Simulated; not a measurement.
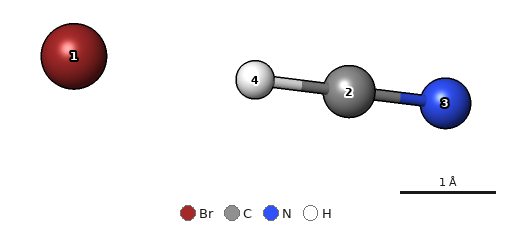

Starting structure of CHBrN (charge −1). A ball-and-stick model, seen at a tilt.

Theory: RKS PBE0-D4/def2-TZVPD.

Input
```yaml
crystal:
  periodic: [false, false, false]
  atoms:
    - {symbol: Br, position_ang: [-0.703026, 0.039445, -2.411412]}
    - {symbol: C, position_ang: [0.230698, -0.012987, 0.794290]}
    - {symbol: N, position_ang: [0.562926, -0.031357, 1.915770]}
    - {symbol: H, position_ang: [-0.090698, 0.004900, -0.298647]}
basis:
  gaussian: {orbitals: def2-TZVPD}
total_charge: -1
hamiltonian: {xc: pbe0, dispersion: d4}
relax: {f_tol: 0.005, max_steps: 200}
```

Question: Where does the relaxation end?

Answer: The atom that moves furthest after the best rigid fit is H4 (0.027 Å). By element the largest moves are H 0.027 Å, N 0.018 Å, Br 0.012 Å, C 0.003 Å. Near-neighbour distances that change, for instance: Br1–H4 2.200 → 2.239 Å, C2–H4 1.139 → 1.114 Å, C2–N3 1.170 → 1.150 Å. After 5 geometry steps the energy has fallen by 0.030 eV. The largest force component goes from 2.2 to 0.001 eV/Å. The run took roughly 23 core-seconds on a shared host.

Final geometry:

```xyz
4

Br   -0.7081    0.0396   -2.4219
C     0.2327   -0.0130    0.7960
N     0.5554   -0.0311    1.8993
H    -0.0800    0.0045   -0.2734
```
